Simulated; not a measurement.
System: CBCl2F3 (SMILES FC(F)(F)B(Cl)Cl).

```xyz
7

F    -0.5590   -1.3308    0.9436
C     0.3464   -0.5081    0.3880
F     1.0298    0.0723    1.3871
F     1.2083   -1.2686   -0.2922
B    -0.3939    0.6055   -0.5218
Cl   -1.4838    1.6856    0.2639
Cl   -0.0864    0.6761   -2.2145
```

Geometry: PBE0-D4/def2-TZVP.

Computed with RKS PBE0-D4/def2-TZVPP.

> What will maps of the electron density and electron localisation function show?

C–F (1.34 Å): ρ at the midpoint is about 2.4 e/Å³; the ELF peaks at about 0.80 between the atoms (a polar covalent bond).
C–B (1.62 Å): ρ at the midpoint is about 1.5 e/Å³; the ELF peaks at about 1 between the atoms: localised, covalent bonding.
B–Cl (1.72 Å): ρ at the midpoint is about 1.4 e/Å³; the ELF peaks at about 0.90 between the atoms: a polar covalent bond.

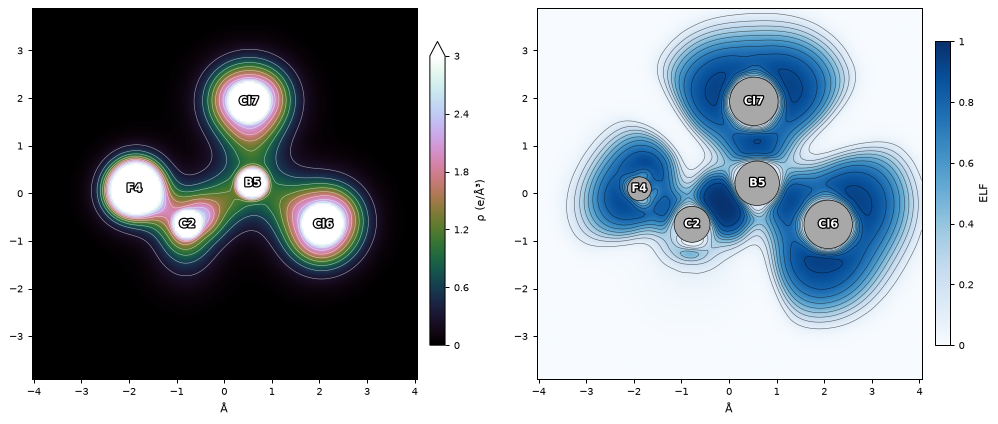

Computed electron density and electron localisation function on the plane of atoms Cl6, B5 and Cl7, in this order. Grey discs cover the atomic cores in the ELF map. 

A run of the PBE0-D4/def2-TZVPP single point behind this (7 atoms in its input) took 3.7 s (wall time) on 4 threads of Arm Neoverse V1. Command: `dft run in.yaml --threads 4 --pin off --events-out ev --progress --plain --max-ram 10444MiB`. The host was shared, so the time is rough. The program was a development build.
